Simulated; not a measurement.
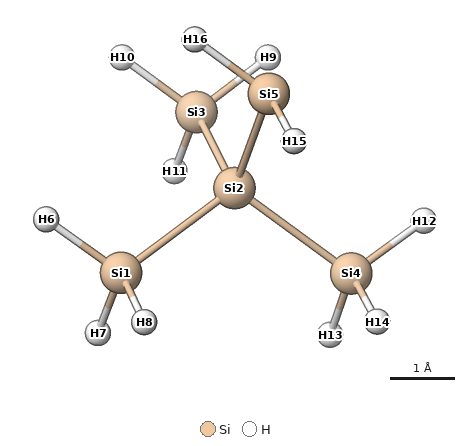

**Figure 1.** The structure as given in the input (ball-and-stick view, seen at a tilt; atoms are numbered from 1 in the order of the input). Bond lengths as drawn: H–Si 1.49 Å and Si–Si 2.34 Å.

# Geometry relaxation of Si5H11

System: Si5H11, multiplicity 2.
Method: wB97X-V/def2-SVP, UKS.

Figures and captions count atoms from 1; the log counts them from 0 in places.

Log:
```
The last accepted step is kept in runs//last_step.txt (removed where the run ends without a failure and the disk answers)
Functional definition: wB97X-V
  name "wB97X-V"
  parameter omega = 0.3/bohr
  parameter cx = 0.167
  parameter cx1 = 0.603
  parameter cx2 = 1.194
  parameter css0 = 0.556
  parameter css1 = -0.257
  parameter cos0 = 1.219
  parameter cos1 = -1.850
  parameter b = 6.0
  parameter c = 0.01
  exchange = spin_sum(e_x_unif_sr(omega)*poly(b97_u_x, 1 - cx, cx1, cx2)) + cx*exact_x_sr(omega) + exact_x_lr(omega)
  correlation = spin_sum(e_c_pw_same_spin*poly(b97_u_same, css0, css1))
      + integral(e_c_pw_opposite_spin*poly(b97_u_opposite, cos0, cos1)) + vv10(b, c)
1482 factors; integrals over basis functions are off by at most 2.7e-4 eV
666 factors; integrals over basis functions are off by at most 3.7e-7 eV
mean field evaluation 1: about -39546.3445 eV, gradient 8.4e0 eV
mean field evaluation 2: about -39547.1346 eV, gradient 2.6e0 eV
mean field evaluation 4: about -39547.2327 eV, gradient 2.6e-1 eV
mean field evaluation 8: about -39547.2519 eV, gradient 1.5e-2 eV
mean field evaluation 16: about -39547.2520 eV, gradient 6.4e-5 eV
mean field -39547.25195256 eV, -1453.3347031663 hartree, gradient 6.4e-5 eV, S^2 0.752802; 0 other end points of the search recorded, 0 dependent functions left out
the calculation of the forces begins
reference -39547.25195027 eV, -1453.3347030823 hartree; 41, 40 occupied and 104, 105 virtual orbitals, 1482 factors
relax step   1: F+E_penalty+E_count = -39547.25195256 eV  Δ(F+E_penalty+E_count) = +0.000e0 eV  max|allowed force component| = 2.461e-1 eV/Å  Δτ_max = 0.0000 Å  (28 SCF iters, accepted)
these checks for a lower state are left out or cut short: starts, cluster_reference, orbital_swaps, neighbouring_geometries, increment
1482 factors; integrals over basis functions are off by at most 2.8e-4 eV
666 factors; integrals over basis functions are off by at most 3.8e-7 eV
mean field -39547.26550665 eV, -1453.3352012701 hartree, gradient 3.4e-5 eV, S^2 0.753081; 0 other end points of the search recorded, 0 dependent functions left out
the calculation of the forces begins
reference -39547.26550434 eV, -1453.3352011853 hartree; 41, 40 occupied and 104, 105 virtual orbitals, 1482 factors
relax step   2: F+E_penalty+E_count = -39547.26550665 eV  Δ(F+E_penalty+E_count) = -1.355e-2 eV  max|allowed force component| = 9.629e-2 eV/Å  Δτ_max = 0.0682 Å  (27 SCF iters, accepted)
these checks for a lower state are left out or cut short: starts, cluster_reference, orbital_swaps, neighbouring_geometries, increment
1482 factors; integrals over basis functions are off by at most 2.8e-4 eV
666 factors; integrals over basis functions are off by at most 3.7e-7 eV
mean field -39547.26996999 eV, -1453.3353652948 hartree, gradient 1.8e-5 eV, S^2 0.753009; 0 other end points of the search recorded, 0 dependent functions left out
the calculation of the forces begins
reference -39547.26996768 eV, -1453.3353652100 hartree; 41, 40 occupied and 104, 105 virtual orbitals, 1482 factors
relax step   3: F+E_penalty+E_count = -39547.26996999 eV  Δ(F+E_penalty+E_count) = -4.463e-3 eV  max|allowed force component| = 2.994e-2 eV/Å  Δτ_max = 0.0272 Å  (28 SCF iters, accepted)
these checks for a lower state are left out or cut short: starts, cluster_reference, orbital_swaps, neighbouring_geometries, increment
1482 factors; integrals over basis functions are off by at most 2.8e-4 eV
666 factors; integrals over basis functions are off by at most 3.7e-7 eV
mean field evaluation 32: about -39547.2703 eV, gradient 8.8e-6 eV
mean field -39547.27030904 eV, -1453.3353777547 hartree, gradient 8.8e-6 eV, S^2 0.753008; 0 other end points of the search recorded, 0 dependent functions left out
the calculation of the forces begins
reference -39547.27030673 eV, -1453.3353776699 hartree; 41, 40 occupied and 104, 105 virtual orbitals, 1482 factors
relax step   4: F+E_penalty+E_count = -39547.27030904 eV  Δ(F+E_penalty+E_count) = -3.391e-4 eV  max|allowed force component| = 1.354e-2 eV/Å  Δτ_max = 0.0071 Å  (27 SCF iters, accepted)
these checks for a lower state are left out or cut short: starts, cluster_reference, orbital_swaps, neighbouring_geometries, increment
1482 factors; integrals over basis functions are off by at most 2.8e-4 eV
666 factors; integrals over basis functions are off by at most 3.7e-7 eV
mean field -39547.27094728 eV, -1453.3354012095 hartree, gradient 2.7e-5 eV, S^2 0.753021; 0 other end points of the search recorded, 0 dependent functions left out
the calculation of the forces begins
reference -39547.27094497 eV, -1453.3354011245 hartree; 41, 40 occupied and 104, 105 virtual orbitals, 1482 factors
relax step   5: F+E_penalty+E_count = -39547.27094728 eV  Δ(F+E_penalty+E_count) = -6.382e-4 eV  max|allowed force component| = 1.815e-2 eV/Å  Δτ_max = 0.0354 Å  (29 SCF iters, accepted)
these checks for a lower state are left out or cut short: starts, cluster_reference, orbital_swaps, neighbouring_geometries, increment
1482 factors; integrals over basis functions are off by at most 2.8e-4 eV
666 factors; integrals over basis functions are off by at most 3.8e-7 eV
mean field -39547.26900989 eV, -1453.3353300118 hartree, gradient 2.3e-5 eV, S^2 0.752915; 0 other end points of the search recorded, 0 dependent functions left out
the calculation of the forces begins
reference -39547.26900758 eV, -1453.3353299268 hartree; 41, 40 occupied and 104, 105 virtual orbitals, 1482 factors
relax step   6: F+E_penalty+E_count = -39547.26900989 eV  Δ(F+E_penalty+E_count) = +1.937e-3 eV  max|allowed force component| = 1.340e-1 eV/Å  Δτ_max = 0.0314 Å  (29 SCF iters, rejected (line search))
these checks for a lower state are left out or cut short: starts, cluster_reference, orbital_swaps, neighbouring_geometries, increment
1482 factors; integrals over basis functions are off by at most 2.8e-4 eV
666 factors; integrals over basis functions are off by at most 3.7e-7 eV
mean field -39547.27109121 eV, -1453.3354064990 hartree, gradient 6.1e-6 eV, S^2 0.753010; 0 other end points of the search recorded, 0 dependent functions left out
the calculation of the forces begins
reference -39547.27108890 eV, -1453.3354064139 hartree; 41, 40 occupied and 104, 105 virtual orbitals, 1482 factors
relax step   7: F+E_penalty+E_count = -39547.27109121 eV  Δ(F+E_penalty+E_count) = -1.439e-4 eV  max|allowed force component| = 1.652e-3 eV/Å  Δτ_max = 0.0096 Å  (27 SCF iters, accepted)
1482 factors; integrals over basis functions are off by at most 2.8e-4 eV
666 factors; integrals over basis functions are off by at most 3.7e-7 eV
mean field evaluation 64: about -39547.2711 eV, gradient 1.9e-4 eV
```

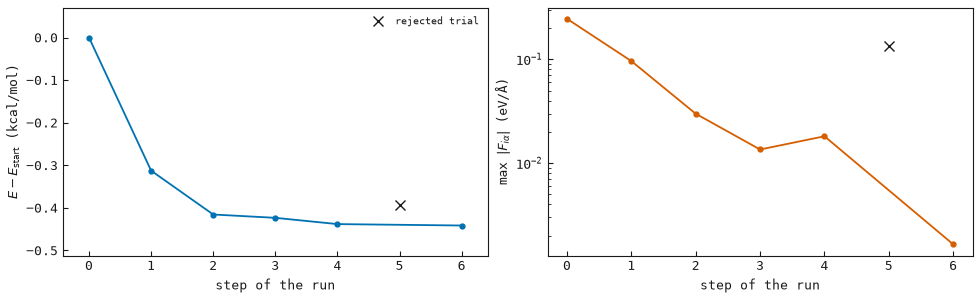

**Figure 2.** Progress of the relaxation, step by step (the first geometry is step 0 here and step 1 in the log).

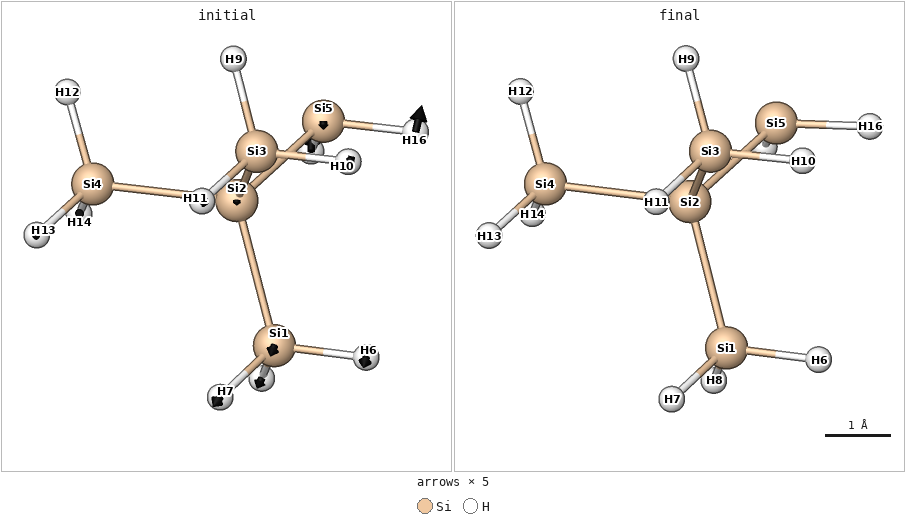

**Figure 3.** Before (left) and after (right) the relaxation, at one scale (ball-and-stick view, seen at an oblique angle). The black arrows give the displacements, magnified 5 times. The atom that moves furthest after the best rigid fit is H16 (0.088 Å). By element the largest moves are H 0.088 Å, Si 0.041 Å. Among the contacts that change: Si1–Si2 2.336 → 2.350 Å, Si5–H15 1.488 → 1.496 Å, Si1–H6 1.488 → 1.493 Å, Si2–Si5 2.336 → 2.331 Å. Among the angles that change: Si2–Si5–H15 110.2° → 113.5°. After 6 geometry steps the energy has fallen by 0.44 kcal/mol. Largest force component: 0.25 eV/Å at the start, 0.0017 eV/Å at the end. The line search rejected the trial step at point 5 (counted from 0) and went back. (Atoms are counted from 1 in the order of the input.)

```
mean field -39547.27109121 eV, -1453.3354064990 hartree, gradient 6.1e-6 eV, S^2 0.753010; 1 other end points of the search recorded, 0 dependent functions left out
the calculation of the forces begins
reference -39547.27108890 eV, -1453.3354064139 hartree; 41, 40 occupied and 104, 105 virtual orbitals, 1482 factors
Total energy: -39547.27108890 eV, -1453.3354064139 hartree
Atom 0 at    -0.358366     1.165298    -2.024052 Å, force     0.000032    -0.000087    -0.000656 eV/Å
Atom 1 at     0.000745     0.003353    -0.012908 Å, force     0.001612    -0.000894    -0.001652 eV/Å
Atom 2 at     2.221656     0.303973     0.680306 Å, force    -0.000402     0.000360     0.000515 eV/Å
Atom 3 at    -0.426941    -2.280068    -0.339068 Å, force    -0.000437     0.000064     0.000550 eV/Å
Atom 4 at    -1.431299     0.820342     1.634612 Å, force    -0.000358    -0.000018     0.000635 eV/Å
Atom 5 at    -0.098826     2.622060    -1.821685 Å, force     0.000976     0.000569    -0.000457 eV/Å
Atom 6 at     0.556134     0.655513    -3.090980 Å, force     0.000231    -0.000679     0.000437 eV/Å
Atom 7 at    -1.771390     0.981403    -2.471307 Å, force    -0.000285    -0.000573    -0.000834 eV/Å
Atom 8 at     2.473411    -0.446853     1.946437 Å, force    -0.000217    -0.000459    -0.000808 eV/Å
Atom 9 at     2.494115     1.753973     0.913868 Å, force    -0.000527    -0.000188     0.000863 eV/Å
Atom 10 at     3.153875    -0.197656    -0.373840 Å, force     0.000005     0.000736    -0.000388 eV/Å
Atom 11 at    -0.169378    -3.038999     0.921063 Å, force     0.000438     0.000724    -0.000247 eV/Å
Atom 12 at     0.461090    -2.813272    -1.415623 Å, force    -0.000340     0.000098    -0.000354 eV/Å
Atom 13 at    -1.850331    -2.482076    -0.744544 Å, force    -0.000059     0.000097     0.000534 eV/Å
Atom 14 at    -2.878730     0.603657     1.326934 Å, force    -0.000126     0.000519     0.000826 eV/Å
Atom 15 at    -1.195364     2.258652     1.969687 Å, force    -0.000543    -0.000269     0.001036 eV/Å
Dipole moment:     0.013140    -0.008427    -0.012749 e Å
```

Trajectory as extended XYZ (Å, eV, eV/Å), 7 frames, from step=1 to step=7:
```
16
Properties=species:S:1:pos:R:3:forces:R:3 step=1 energy=-39547.25195
Si   -0.3731    1.1666   -1.9861   -0.0449   0.0616  -0.0394
Si   -0.0019   -0.0011    0.0025    0.0012  -0.0635   0.1619
Si    2.2155    0.2938    0.6743    0.0224   0.0025   0.0157
Si   -0.4161   -2.2742   -0.3398   -0.0058  -0.0258   0.0036
Si   -1.4311    0.8128    1.6612    0.1295  -0.0383  -0.2461
H    -0.1192    2.6188   -1.7848    0.0264   0.1031   0.0268
H     0.5354    0.6673   -3.0535    0.0855  -0.0534  -0.0855
H    -1.7802    0.9863   -2.4349   -0.1043  -0.0253  -0.0237
H     2.4711   -0.4404    1.9429    0.0111  -0.0597   0.0940
H     2.4983    1.7380    0.8938    0.0151   0.1144   0.0141
H     3.1427   -0.2204   -0.3695    0.0657  -0.0400  -0.0911
H    -0.1659   -3.0379    0.9123    0.0224  -0.0498   0.0989
H     0.4741   -2.8048   -1.4076    0.0712  -0.0292  -0.0863
H    -1.8307   -2.4827   -0.7511   -0.1115  -0.0084  -0.0333
H    -2.8502    0.6232    1.2565   -0.1979  -0.0471   0.0554
H    -1.1883    2.2640    1.8827    0.0140   0.1587   0.1350
16
Properties=species:S:1:pos:R:3:forces:R:3 step=2 energy=-39547.26551
Si   -0.3771    1.1720   -1.9881    0.0632  -0.0575  -0.0218
Si    0.0104   -0.0131    0.0025   -0.0963   0.0927   0.0079
Si    2.2372    0.2878    0.6747   -0.0330   0.0241   0.0375
Si   -0.4103   -2.2942   -0.3438   -0.0339   0.0200   0.0309
Si   -1.4517    0.8516    1.6090    0.0125  -0.0321   0.0631
H    -0.1191    2.6269   -1.7785    0.0007   0.0156   0.0100
H     0.5370    0.6667   -3.0555    0.0068   0.0158  -0.0579
H    -1.7897    0.9852   -2.4319   -0.0184  -0.0026   0.0028
H     2.4898   -0.4520    1.9460    0.0124  -0.0105   0.0120
H     2.5156    1.7378    0.8939    0.0047   0.0160   0.0019
H     3.1616   -0.2269   -0.3782   -0.0006  -0.0113  -0.0202
H    -0.1566   -3.0565    0.9139    0.0056  -0.0160   0.0101
H     0.4841   -2.8182   -1.4180    0.0168   0.0042  -0.0120
H    -1.8302   -2.4979   -0.7564   -0.0154  -0.0032  -0.0057
H    -2.8997    0.6420    1.2882    0.0518  -0.0139  -0.0254
H    -1.2209    2.2983    1.9210    0.0231  -0.0413  -0.0332
16
Properties=species:S:1:pos:R:3:forces:R:3 step=3 energy=-39547.26997
Si   -0.3669    1.1664   -2.0017    0.0130  -0.0129   0.0000
Si    0.0053   -0.0075    0.0012   -0.0252   0.0299  -0.0080
Si    2.2296    0.2970    0.6812   -0.0136  -0.0119   0.0047
Si   -0.4211   -2.2888   -0.3396    0.0090   0.0095   0.0135
Si   -1.4418    0.8358    1.6261    0.0100  -0.0031  -0.0208
H    -0.1114    2.6218   -1.7864   -0.0013   0.0068  -0.0019
H     0.5409    0.6725   -3.0818    0.0018  -0.0031   0.0021
H    -1.7822    0.9801   -2.4398   -0.0058   0.0023  -0.0029
H     2.4870   -0.4446    1.9514    0.0042   0.0003   0.0023
H     2.5098    1.7476    0.8997   -0.0033   0.0027  -0.0001
H     3.1495   -0.2193   -0.3762    0.0088   0.0021  -0.0019
H    -0.1654   -3.0549    0.9163   -0.0016  -0.0049   0.0008
H     0.4760   -2.8083   -1.4149   -0.0006  -0.0072  -0.0048
H    -1.8413   -2.4937   -0.7536   -0.0026   0.0036  -0.0003
H    -2.8848    0.6226    1.2908    0.0134   0.0030   0.0120
H    -1.2029    2.2826    1.9261   -0.0061  -0.0170   0.0054
16
Properties=species:S:1:pos:R:3:forces:R:3 step=4 energy=-39547.27031
Si   -0.3650    1.1662   -2.0058    0.0025  -0.0023  -0.0010
Si    0.0038   -0.0051   -0.0009   -0.0053   0.0102  -0.0094
Si    2.2275    0.2969    0.6816   -0.0014  -0.0026   0.0003
Si   -0.4212   -2.2870   -0.3382    0.0024   0.0009   0.0016
Si   -1.4398    0.8330    1.6274    0.0052  -0.0009  -0.0135
H    -0.1103    2.6223   -1.7914    0.0007   0.0003  -0.0027
H     0.5432    0.6714   -3.0853    0.0005  -0.0036   0.0066
H    -1.7807    0.9809   -2.4443    0.0005   0.0004  -0.0024
H     2.4868   -0.4441    1.9520   -0.0023   0.0005  -0.0006
H     2.5058    1.7480    0.9001   -0.0006   0.0011   0.0016
H     3.1497   -0.2175   -0.3752    0.0031   0.0027   0.0009
H    -0.1665   -3.0549    0.9171   -0.0010   0.0027   0.0005
H     0.4742   -2.8087   -1.4143   -0.0024  -0.0032  -0.0008
H    -1.8419   -2.4899   -0.7521   -0.0015   0.0003   0.0008
H    -2.8830    0.6196    1.2963    0.0023  -0.0007   0.0096
H    -1.2021    2.2783    1.9318   -0.0025  -0.0058   0.0087
16
Properties=species:S:1:pos:R:3:forces:R:3 step=5 energy=-39547.27095
Si   -0.3606    1.1668   -2.0206    0.0006  -0.0019   0.0040
Si    0.0025    0.0015   -0.0124   -0.0008   0.0022  -0.0059
Si    2.2232    0.3024    0.6805   -0.0011  -0.0014  -0.0029
Si   -0.4258   -2.2815   -0.3389    0.0026   0.0021  -0.0013
Si   -1.4325    0.8235    1.6292    0.0135  -0.0182   0.0123
H    -0.1026    2.6233   -1.8129   -0.0005  -0.0035  -0.0054
H     0.5525    0.6608   -3.0904   -0.0010   0.0020  -0.0035
H    -1.7750    0.9815   -2.4638    0.0051   0.0020  -0.0030
H     2.4738   -0.4442    1.9491    0.0007  -0.0016   0.0021
H     2.4973    1.7528    0.9084    0.0005   0.0029   0.0018
H     3.1546   -0.2046   -0.3719    0.0003   0.0016   0.0002
H    -0.1707   -3.0400    0.9217    0.0004  -0.0018   0.0026
H     0.4646   -2.8148   -1.4135   -0.0010  -0.0001  -0.0003
H    -1.8482   -2.4830   -0.7474   -0.0034  -0.0008  -0.0002
H    -2.8785    0.6032    1.3198   -0.0087   0.0079  -0.0008
H    -1.1943    2.2615    1.9620   -0.0073   0.0087   0.0002
16
Properties=species:S:1:pos:R:3:forces:R:3 step=6 energy=-39547.26901 accepted=F
Si   -0.3536    1.1635   -2.0314   -0.0359   0.0286   0.0090
Si   -0.0042    0.0081   -0.0140    0.0257  -0.0366   0.0543
Si    2.2185    0.3057    0.6804   -0.0031  -0.0027  -0.0040
Si   -0.4285   -2.2776   -0.3376    0.0015   0.0022  -0.0042
Si   -1.4290    0.8091    1.6569   -0.0119   0.0619  -0.1340
H    -0.0945    2.6206   -1.8301    0.0023  -0.0013  -0.0024
H     0.5590    0.6560   -3.1017    0.0021  -0.0134   0.0290
H    -1.7670    0.9809   -2.4789    0.0025  -0.0002  -0.0032
H     2.4722   -0.4481    1.9449   -0.0056   0.0020  -0.0057
H     2.4915    1.7553    0.9183   -0.0024  -0.0048  -0.0003
H     3.1520   -0.1925   -0.3744   -0.0011   0.0018   0.0002
H    -0.1693   -3.0381    0.9217    0.0000   0.0090  -0.0032
H     0.4579   -2.8114   -1.4154   -0.0014   0.0001   0.0000
H    -1.8526   -2.4811   -0.7412    0.0043   0.0002   0.0019
H    -2.8759    0.6046    1.3288    0.0204  -0.0139   0.0353
H    -1.1961    2.2545    1.9727    0.0026  -0.0330   0.0272
16
Properties=species:S:1:pos:R:3:forces:R:3 step=7 energy=-39547.27109
Si   -0.3584    1.1653   -2.0241    0.0000  -0.0001  -0.0007
Si    0.0007    0.0034   -0.0129    0.0016  -0.0009  -0.0017
Si    2.2217    0.3040    0.6803   -0.0004   0.0004   0.0005
Si   -0.4269   -2.2801   -0.3391   -0.0004   0.0001   0.0006
Si   -1.4313    0.8203    1.6346   -0.0004   0.0000   0.0006
H    -0.0988    2.6221   -1.8217    0.0010   0.0006  -0.0005
H     0.5561    0.6555   -3.0910    0.0002  -0.0007   0.0004
H    -1.7714    0.9814   -2.4713   -0.0003  -0.0006  -0.0008
H     2.4734   -0.4469    1.9464   -0.0002  -0.0005  -0.0008
H     2.4941    1.7540    0.9139   -0.0005  -0.0002   0.0009
H     3.1539   -0.1977   -0.3738    0.0000   0.0007  -0.0004
H    -0.1694   -3.0390    0.9211    0.0004   0.0007  -0.0002
H     0.4611   -2.8133   -1.4156   -0.0003   0.0001  -0.0004
H    -1.8503   -2.4821   -0.7445   -0.0001   0.0001   0.0005
H    -2.8787    0.6037    1.3269   -0.0001   0.0005   0.0008
H    -1.1954    2.2587    1.9697   -0.0005  -0.0003   0.0010
```

This output came from the following input.

The input:
```yaml
basis:
  gaussian:
    orbitals: def2-SVP
crystal:
  periodic: [false, false, false]
  atoms:
    - {symbol: Si, position_ang: [-0.373100, 1.166600, -1.986100]}
    - {symbol: Si, position_ang: [-0.001900, -0.001100, 0.002500]}
    - {symbol: Si, position_ang: [2.215500, 0.293800, 0.674300]}
    - {symbol: Si, position_ang: [-0.416100, -2.274200, -0.339800]}
    - {symbol: Si, position_ang: [-1.431100, 0.812800, 1.661200]}
    - {symbol: H, position_ang: [-0.119200, 2.618800, -1.784800]}
    - {symbol: H, position_ang: [0.535400, 0.667300, -3.053500]}
    - {symbol: H, position_ang: [-1.780200, 0.986300, -2.434900]}
    - {symbol: H, position_ang: [2.471100, -0.440400, 1.942900]}
    - {symbol: H, position_ang: [2.498300, 1.738000, 0.893800]}
    - {symbol: H, position_ang: [3.142700, -0.220400, -0.369500]}
    - {symbol: H, position_ang: [-0.165900, -3.037900, 0.912300]}
    - {symbol: H, position_ang: [0.474100, -2.804800, -1.407600]}
    - {symbol: H, position_ang: [-1.830700, -2.482700, -0.751100]}
    - {symbol: H, position_ang: [-2.850200, 0.623200, 1.256500]}
    - {symbol: H, position_ang: [-1.188300, 2.264000, 1.882700]}
magnetization:
  spin_polarized: true
  initial_magnetization: 1
hamiltonian:
  xc: {name: wB97X-V}
relax: {}
```

Command:
```bash
dft run run.yaml --threads 1 --pin off --max-ram 3480MiB --events-out events.jsonl --progress --plain --runs-dir runs
```

Summary:

- outcome: converged
- total energy: −1453.335406 hartree
- basis functions: 145
- largest force: 0.002 eV/Å
- ⟨S²⟩: 0.753
- SCF solution under orbital rotations: stable
- dipole moment: 0.10 D
- hardware: 1 thread of Arm Neoverse V1, 24 GiB of memory available, shared host
- wall time: 7.3 min
- peak memory: 1 GiB
